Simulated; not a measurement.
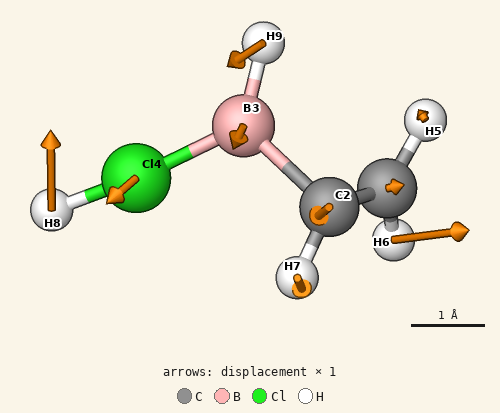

This is a relaxation of C$_{2}$H$_{5}$BCl (charge +1). The starting structure is drawn; orange arrows show the displacements, at their true length. The two geometries are superimposed by the best rigid fit.

Style: ball-and-stick. Shown at a tilt.



Method: RKS PBE-D4/def2-SVP.

The input:
```yaml
crystal:
  periodic: [false, false, false]
  atoms:
    - {symbol: C, position_ang: [0.017897, 1.139271, -0.183780]}
    - {symbol: C, position_ang: [-0.666788, 0.006330, -0.500603]}
    - {symbol: B, position_ang: [0.544251, -0.891289, 0.463359]}
    - {symbol: Cl, position_ang: [-0.145507, -1.767910, 1.713479]}
    - {symbol: H, position_ang: [0.974399, 1.376209, -0.643347]}
    - {symbol: H, position_ang: [-0.347229, 1.818287, 0.583373]}
    - {symbol: H, position_ang: [-1.662013, -0.169128, -0.108216]}
    - {symbol: H, position_ang: [-0.483199, -2.372973, 2.848716]}
    - {symbol: H, position_ang: [1.653401, -0.940803, 0.063662]}
basis:
  gaussian: {orbitals: def2-SVP}
total_charge: 1
hamiltonian: {xc: pbe, dispersion: d4}
relax: {f_tol: 0.03, max_steps: 250}
```

Run as
```bash
dft run in.yaml --threads 2 --pin off --events-out ev --progress --plain --max-ram 4352MiB
```

**Atoms of which element are displaced furthest, and by how much?**

Hydrogen: up to 1.52 Å, against 0.79 Å for carbon.

**What did the optimiser do to the structure, and how much energy did it gain?**

The atom that moves furthest after the best rigid fit is H6 (1.52 Å). By element the largest moves are H 1.52 Å, C 0.79 Å, Cl 0.67 Å, B 0.44 Å. Near-neighbour distances that change, for instance: C2–B3 1.789 → 1.496 Å, B3–Cl4 1.675 → 1.938 Å, B3–H9 1.180 → 1.202 Å, C2–H7 1.084 → 1.104 Å. Among the angles between lasting bonds that change: B3–Cl4–H8 168.4° → 100.7°, C1–C2–B3 87.2° → 116.3°, Cl4–B3–H9 128.2° → 110.6°. Over 11 geometry steps the energy falls by 401.8 kJ/mol. Largest force component: 6.8 eV/Å at the start, 0.025 eV/Å at the end. Cost: 13 s on 2 threads of AMD EPYC 7B13, on a shared host.
